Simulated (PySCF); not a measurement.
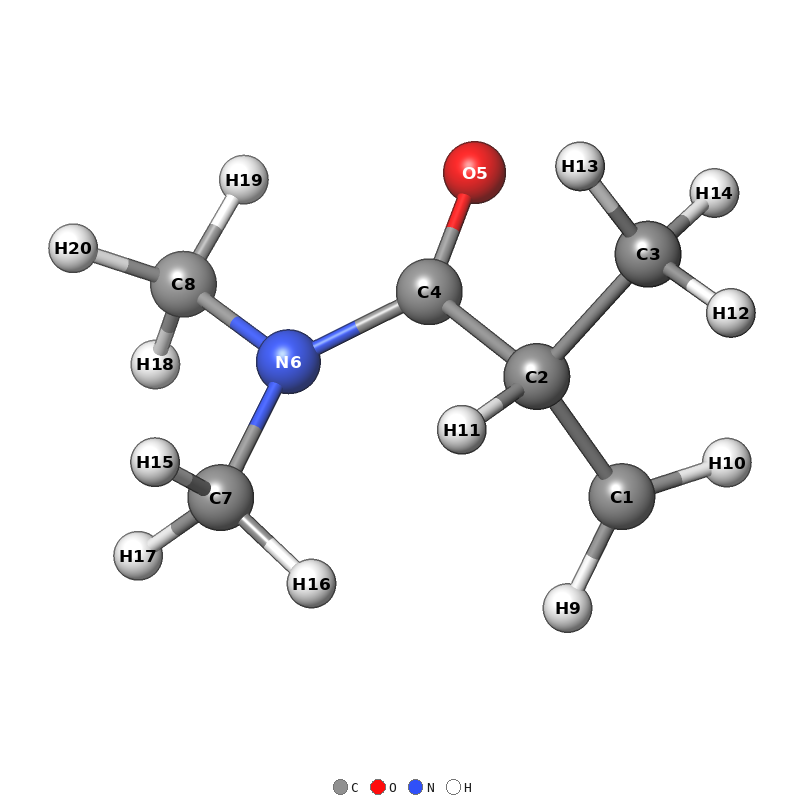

The species is neutral and a spin doublet. The geometry was computed by an optimisation with GFN2-xTB. No frequency run is at hand to confirm it as a minimum. Level of theory: UKS B3LYP, pcH-1 on C H N O, non-relativistic (PySCF 2.14.0).

Give the isotropic hyperfine couplings (Fermi-contact term alone) of C1, C2, C3, C4, O5, N6, C7, C8, H9, H10, H11, H12, H13, H14, H15, H16, H17, H18, H19, H20.

```csv
atom,isotope,a_iso (MHz)
C1,13C,98.7
C2,13C,−29.3
C3,13C,11.9
C4,13C,82.4
O5,17O,−2.3
N6,14N,0.8
C7,13C,−0.3
C8,13C,0.2
H9,1H,−58.3
H10,1H,−59.3
H11,1H,44.4
H12,1H,−2.1
H13,1H,1.7
H14,1H,−2.0
H15,1H,0.7
H16,1H,0.0
H17,1H,1.9
H18,1H,3.1
H19,1H,−0.1
H20,1H,1.0
```

The PySCF run behind this (20 atoms in its input) took 1.8 min of wall time on one thread of Arm Neoverse V1, with a peak memory of 1.1 GiB. The host was shared with other jobs, which can slow a run.
